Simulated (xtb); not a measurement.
## Run report: C$_{2}$H$_{7}$FSSi, geometry relaxation (part 1 of 3)

- system: C$_{2}$H$_{7}$FSSi, SMILES C[SiH](S)CF
- method: GFN2-xTB (xtb 6.7.1)

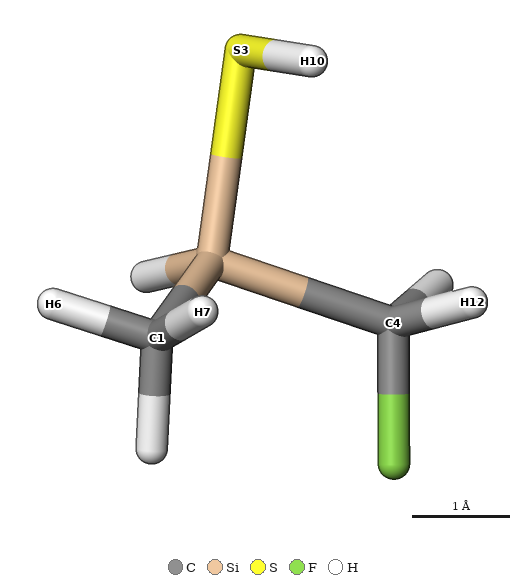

Figure 1. The structure as given in the input (stick view, seen at a tilt; atoms are numbered from 1 in the order of the input).

## Input (mol.coord)
```
$coord
     -2.631651498415      0.856858516689      1.157060408847  c
      0.466271023990      1.332634863086     -0.078121277992  si
      3.452170581728      1.294065552882      2.877788326148  s
      1.311923464760     -1.797261825348     -2.058686537429  c
     -0.545828493837     -2.139699096391     -4.072227517740  f
     -3.070786055256      2.694862837284      2.179043194306  h
     -2.900124888941     -0.590255955027      2.545706754267  h
     -3.996033760395      0.798182520519     -0.587780413804  h
      0.961076912462      3.335763452451     -1.528750640300  h
      2.648318882834     -0.875264449143      3.928702818574  h
      3.253881619471     -1.650354516419     -3.085374740938  h
      1.383751954757     -3.726539917762     -1.083928007824  h
$end
```

## File input.inp
```
$opt
   hessian=lindh-d2
$end
```

Run on 1 thread of Intel Xeon @ 2.70GHz, 189 GiB of memory available, shared host.

Run as:
```bash
xtb -I input.inp --chrg 0 -o normal --gfn 2 -- mol.coord > mol.out 2> xtb.err
```

## Output
```
* xtb version 6.7.1
   ID    Z sym.   atoms
    1    6 c      1, 4
    2   14 si     2
    3   16 s      3
    4    9 f      5
    5    1 h      6-12

           -------------------------------------------------
          |                Calculation Setup                |
           -------------------------------------------------

          program call               : xtb -I input.inp --chrg 0 -o normal --gfn 2 -- mol.coord
          coordinate file            : mol.coord
          omp threads                :                     1

           -------------------------------------------------
          |                 G F N 2 - x T B                 |
           -------------------------------------------------

      * Hamiltonian:
        H0-scaling (s, p, d)           1.850000    2.230000    2.230000
        zeta-weighting                 0.500000
      * Dispersion:
        s8                             2.700000
        a1                             0.520000
        a2                             5.000000
        s9                             5.000000
      * Repulsion:
        kExp                           1.500000    1.000000
        rExp                           1.000000
      * Coulomb:
        alpha                          2.000000
        third order                    shell-resolved
        anisotropic                    true
        a3                             3.000000
        a5                             4.000000
        cn-shift                       1.200000
        cn-exp                         4.000000
        max-rad                        5.000000

          ...................................................
          :                      SETUP                      :
          :.................................................:
          :  # basis functions                  39          :
          :  # atomic orbitals                  37          :
          :  # shells                           19          :
          :  # electrons                        32          :
          :  max. iterations                   250          :
          :  Hamiltonian                  GFN2-xTB          :
          :  restarted?                      false          :
          :  GBSA solvation                  false          :
          :  PC potential                    false          :
          :  electronic temp.          300.0000000     K    :
          :  accuracy                    1.0000000          :
          :  -> integral cutoff          0.2500000E+02      :
          :  -> integral neglect         0.1000000E-07      :
          :  -> SCF convergence          0.1000000E-05 Eh   :
          :  -> wf. convergence          0.1000000E-03 e    :
          :  Broyden damping             0.4000000          :
          :  net charge                          0          :
          :  unpaired electrons                  0          :
          ...................................................

 iter      E             dE          RMSdq      gap      omega  full diag
   1    -17.5524131 -0.175524E+02  0.646E+00    5.55       0.0  T
   2    -17.6511303 -0.987171E-01  0.243E+00    4.21       1.0  T
   3    -17.6612680 -0.101378E-01  0.198E+00    4.98       1.0  T
   4    -17.6681447 -0.687664E-02  0.589E-01    4.50       1.0  T
   5    -17.6695357 -0.139100E-02  0.318E-01    4.60       1.0  T
   6    -17.6695370 -0.131129E-05  0.125E-01    4.62       1.0  T
   7    -17.6695652 -0.281712E-04  0.460E-02    4.61       1.0  T
   8    -17.6695650  0.187652E-06  0.198E-02    4.60       1.5  T
   9    -17.6695660 -0.983707E-06  0.101E-02    4.61       2.9  T
  10    -17.6695665 -0.506332E-06  0.284E-03    4.61      10.2  T
  11    -17.6695665 -0.636621E-08  0.106E-03    4.61      27.3  T
  12    -17.6695665 -0.113083E-09  0.588E-04    4.61      49.1  T
  13    -17.6695665 -0.311250E-09  0.889E-05    4.61     324.8  T

   *** convergence criteria satisfied after 13 iterations ***

         #    Occupation            Energy/Eh            Energy/eV
      -------------------------------------------------------------
         1        2.0000           -0.7856043             -21.3774
       ...           ...                  ...                  ...
        10        2.0000           -0.4892152             -13.3122
        11        2.0000           -0.4818971             -13.1131
        12        2.0000           -0.4583392             -12.4720
        13        2.0000           -0.4435212             -12.0688
        14        2.0000           -0.4280480             -11.6478
        15        2.0000           -0.4163434             -11.3293
        16        2.0000           -0.3814670             -10.3802 (HOMO)
        17                         -0.2121794              -5.7737 (LUMO)
        18                         -0.2003610              -5.4521
        19                         -0.1777945              -4.8380
        20                         -0.1479949              -4.0271
        21                         -0.0977125              -2.6589
       ...                                ...                  ...
        37                          1.1060417              30.0969
      -------------------------------------------------------------
                  HL-Gap            0.1692876 Eh            4.6065 eV
             Fermi-level           -0.2968232 Eh           -8.0770 eV

 SCC (total)                   0 d,  0 h,  0 min,  0.009 sec
 SCC setup                      ...        0 min,  0.000 sec (  1.097%)
 Dispersion                     ...        0 min,  0.000 sec (  0.540%)
 classical contributions        ...        0 min,  0.000 sec (  0.201%)
 integral evaluation            ...        0 min,  0.001 sec ( 13.969%)
 iterations                     ...        0 min,  0.004 sec ( 50.547%)
 molecular gradient             ...        0 min,  0.003 sec ( 32.180%)
 printout                       ...        0 min,  0.000 sec (  1.343%)

         :::::::::::::::::::::::::::::::::::::::::::::::::::::
         ::                     SUMMARY                     ::
         :::::::::::::::::::::::::::::::::::::::::::::::::::::
         :: total energy             -17.532998512170 Eh    ::
         :: gradient norm              0.171402818599 Eh/a0 ::
         :: HOMO-LUMO gap              4.606549384137 eV    ::
         ::.................................................::
         :: SCC energy               -17.669547393178 Eh    ::
         :: -> isotropic ES            0.042559305212 Eh    ::
         :: -> anisotropic ES         -0.001103422484 Eh    ::
         :: -> anisotropic XC          0.003998322294 Eh    ::
         :: -> dispersion             -0.007249327473 Eh    ::
         :: repulsion energy           0.136548881007 Eh    ::
         :: add. restraining           0.000000000000 Eh    ::
         :: total charge              -0.000000000000 e     ::
         :::::::::::::::::::::::::::::::::::::::::::::::::::::

      -----------------------------------------------------------
     |                   =====================                   |
     |                        A N C O P T                        |
     |                   =====================                   |
     |               Approximate Normal Coordinate               |
     |                Rational Function Optimizer                |
      -----------------------------------------------------------
      -----------------------------------------------------------
     |                   =====================                   |
     |                        A N C O P T                        |
     |                   =====================                   |
     |               Approximate Normal Coordinate               |
     |                Rational Function Optimizer                |
      -----------------------------------------------------------

          ...................................................
          :                      SETUP                      :
          :.................................................:
          :   optimization level            normal          :
          :   max. optcycles                   200          :
          :   ANC micro-cycles                  20          :
          :   degrees of freedom                30          :
          :.................................................:
          :   RF solver                   davidson          :
          :   write xtbopt.log                true          :
          :   linear?                        false          :
          :   energy convergence         0.5000000E-05 Eh   :
          :   grad. convergence          0.1000000E-02 Eh/α :
          :   maxmium RF displ.          1.0000000          :
          :   Hlow (freq-cutoff)         0.1000000E-01      :
          :   Hmax (freq-cutoff)         5.0000000          :
          :   S6 in model hess.         20.0000000          :
          ...................................................

generating ANC from exact Hessian ...
Using Lindh-Hessian
 Shifting diagonal of input Hessian by    9.8877222275929183E-003
 Lowest  eigenvalues of input Hessian
    0.000000    0.000000    0.000000    0.000000    0.000000    0.000000
    0.010000    0.010177    0.010611    0.011157    0.012316    0.013386
    0.016788    0.021270    0.028797    0.034271    0.038742    0.047766
 Highest eigenvalues
    0.810447    0.851763    0.884132    1.021430    1.064247    1.254123

........................................................................
.............................. CYCLE    1 ..............................
........................................................................

 iter      E             dE          RMSdq      gap      omega  full diag
   1    -17.6695665 -0.176696E+02  0.310E-05    4.61       0.0  T
   2    -17.6695665 -0.795808E-12  0.175E-05    4.61    1646.7  T
   3    -17.6695665 -0.266454E-12  0.166E-05    4.61    1736.4  T
     SCC iter.                  ...        0 min,  0.002 sec
     gradient                   ...        0 min,  0.002 sec
 * total energy  :   -17.5329985 Eh     change       -0.7485568E-11 Eh
   gradient norm :     0.1714030 Eh/α   predicted     0.0000000E+00 (-100.00%)
   displ. norm   :     0.3407081 α      lambda       -0.4545516E-01
   maximum displ.:     0.1318327 α      in ANC's #23, #11, #20, ...

........................................................................
.............................. CYCLE    2 ..............................
........................................................................

 iter      E             dE          RMSdq      gap      omega  full diag
   1    -17.6964701 -0.176965E+02  0.798E-01    4.93       0.0  T
   2    -17.6967848 -0.314662E-03  0.624E-01    5.00       1.0  T
   3    -17.6967606  0.241943E-04  0.250E-01    4.97       1.0  T
   4    -17.6967768 -0.162251E-04  0.163E-01    5.03       1.0  T
   5    -17.6968669 -0.900489E-04  0.837E-02    5.00       1.0  T
   6    -17.6968688 -0.189389E-05  0.263E-02    5.00       1.1  T
   7    -17.6968689 -0.853735E-07  0.164E-02    5.00       1.8  T
   8    -17.6968690 -0.119283E-06  0.504E-03    5.00       5.7  T
   9    -17.6968690 -0.834923E-08  0.168E-03    5.00      17.2  T
  10    -17.6968690 -0.795282E-09  0.428E-04    5.00      67.4  T
  11    -17.6968690 -0.150415E-09  0.127E-04    5.00     226.8  T
     SCC iter.                  ...        0 min,  0.004 sec
     gradient                   ...        0 min,  0.003 sec
 * total energy  :   -17.5623025 Eh     change       -0.2930402E-01 Eh
   gradient norm :     0.0586161 Eh/α   predicted    -0.2536585E-01 ( -13.44%)
   displ. norm   :     0.2021712 α      lambda       -0.8518152E-02
   maximum displ.:     0.1018424 α      in ANC's #21, #23, #11, ...

........................................................................
.............................. CYCLE    3 ..............................
........................................................................

 iter      E             dE          RMSdq      gap      omega  full diag
   1    -17.7103634 -0.177104E+02  0.454E-01    4.89       0.0  T
   2    -17.7104710 -0.107588E-03  0.367E-01    4.89       1.0  T
   3    -17.7104687  0.231563E-05  0.168E-01    4.86       1.0  T
   4    -17.7104609  0.775756E-05  0.104E-01    4.89       1.0  T
   5    -17.7104970 -0.360621E-04  0.589E-02    4.87       1.0  T
   6    -17.7104982 -0.129072E-05  0.199E-02    4.87       1.4  T
   7    -17.7104984 -0.125720E-06  0.648E-03    4.87       4.5  T
   8    -17.7104984 -0.276543E-07  0.213E-03    4.87      13.5  T
   9    -17.7104984 -0.220962E-08  0.909E-04    4.87      31.8  T
  10    -17.7104984 -0.515463E-09  0.191E-04    4.87     150.7  T
     SCC iter.                  ...        0 min,  0.003 sec
     gradient                   ...        0 min,  0.002 sec
 * total energy  :   -17.5663485 Eh     change       -0.4045986E-02 Eh
   gradient norm :     0.0143584 Eh/α   predicted    -0.4433158E-02 (   9.57%)
   displ. norm   :     0.1155102 α      lambda       -0.6811671E-03
   maximum displ.:     0.0717667 α      in ANC's #7, #11, #5, ...
```

Time and hardware: the xtb run behind this (12 atoms in its input) took 0.12 s on one thread of Intel Xeon at 2.7 GHz. The machine was shared, so the time is rough.
